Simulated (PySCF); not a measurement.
## Electronic structure of C$_{3}$H$_{14}$N$_{2}$Si$_{3}$ in real space

Input file:

```
{"job": {"kind": "nmr", "xc": "PBE0", "basis": "pcSseg-1"}, "charge": 0, "multiplicity": 1}
C     -1.727580    -2.279641    -0.150884
C     -0.764460    -1.626629    -0.782923
Si    -0.325083     0.198739    -0.496511
Si    -1.252604     1.067765     1.429780
N     -2.924596     1.490304     1.266781
N      1.416726     0.386516    -0.522378
C      2.055432     0.408327    -1.821473
Si     2.469719     0.069515     0.814626
H     -1.943217    -3.324034    -0.323743
H     -2.354892    -1.789981     0.578298
H     -0.164045    -2.181054    -1.498009
H     -0.753097     0.890447    -1.740991
H     -1.282483     0.114936     2.548149
H     -0.654914     2.322936     1.899999
H     -3.595479     0.752598     1.125434
H     -3.165956     2.269496     0.675981
H      3.026345     0.899848    -1.758170
H      2.215025    -0.600657    -2.213039
H      1.439234     0.953418    -2.535258
H      3.050545    -1.281035     0.751332
H      1.662635     0.232595     2.018634
H      3.562334     1.044978     0.733516
```

Command:

```sh
OMP_NUM_THREADS=1 python probes_run.py task.json out
```

Geometry: GFN2-xTB.

Computed with PBE0/pcSseg-1, SCF density, gas phase, non-relativistic in PySCF 2.14.0.

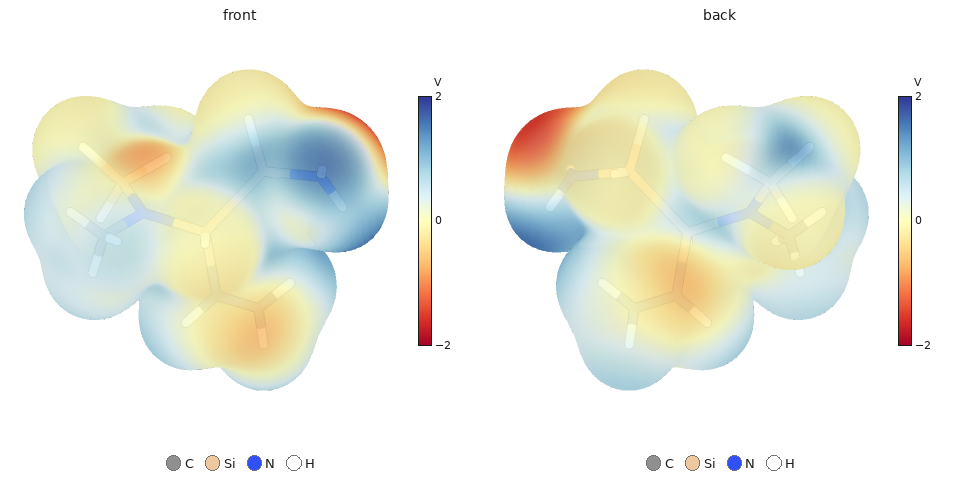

Figure 1. The electrostatic potential painted on the density surface at 0.002 e/bohr³, seen from the front and from behind; the colour scale runs from red (negative) to blue (positive).

Where is the surface potential most negative and most positive?

The most negative region (about −1.5 V) lies over N5, the most positive (about +1.6 V) over H15 and H16. N5 is a likely acceptor of a hydrogen bond.

What dipole moment does the calculation give?

Its dipole moment is 1.58 D.

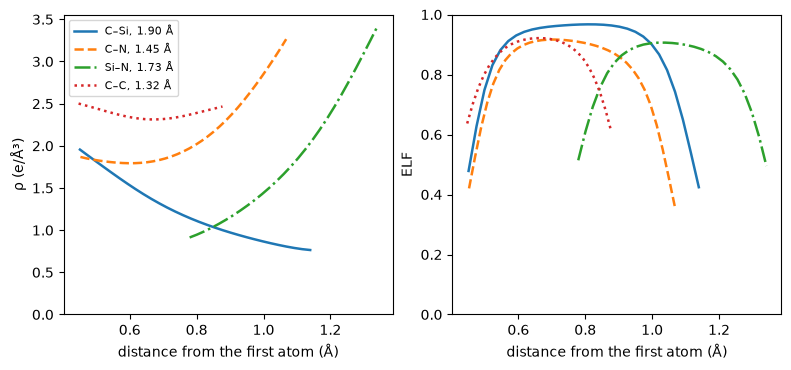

Figure 2. Electron density and electron localisation function along straight lines between neighbouring atoms. The curves leave out the atomic cores.

What kind of bonding do the profiles show?

C–Si (1.90 Å): ρ at the midpoint is about 0.92 e/Å³; the ELF peaks at about 0.95 between the atoms; a shared electron pair.
C–N (1.45 Å): ρ at the midpoint is about 1.9 e/Å³; the ELF peaks at about 0.90 between the atoms (a shared electron pair).
Si–N (1.73 Å): ρ at the midpoint is about 1.1 e/Å³; the ELF peaks at about 0.90 between the atoms: a shared but strongly polarised pair.
C–C (1.32 Å): the density is about 2.3 e/Å³ at the midpoint; the ELF peaks at about 0.90 between the atoms; a multiple bond.

Timing: the PBE0/pcSseg-1 NMR shielding run behind this (22 atoms in its input) took 1.9 min (wall time) on one thread of Arm Neoverse N1, with a peak memory of 1.1 GiB. The host was shared, so the time is rough.
